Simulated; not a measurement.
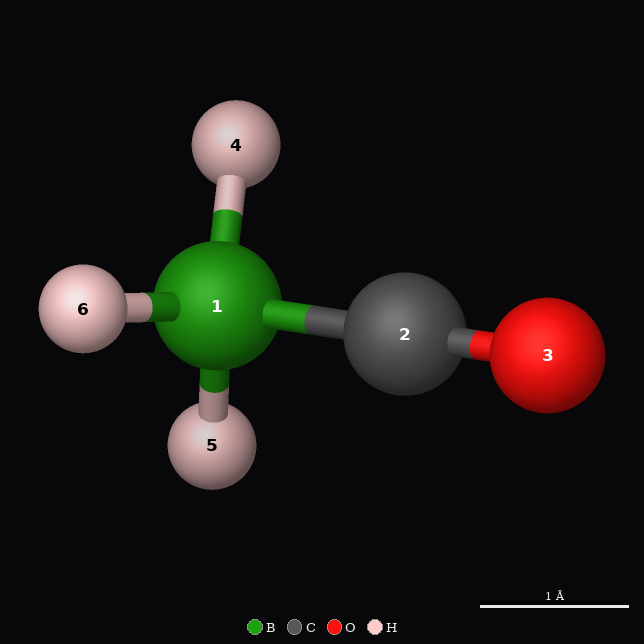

Orthographic view with a scale bar. Computed geometry: PBE-D4/def2-SVP optimisation. No frequency run is at hand to confirm it as a minimum.

Reconstruct the coordinates (Å) as seen: x to the right, y up, z towards the viewer, origin at the mean of the atomic positions.

```xyz
6
CH3BO
B   -0.45   0.07  -0.28
C    0.82  -0.12   0.52
O    1.79  -0.27   1.12
H   -0.32   1.16  -0.84
H   -0.48  -0.88  -1.07
H   -1.36   0.05   0.55
```

Cost: the calculation behind this (6 atoms in its input) needed 14 s of wall time on 2 threads of Arm Neoverse V2. The host was shared, and the program was a development build.
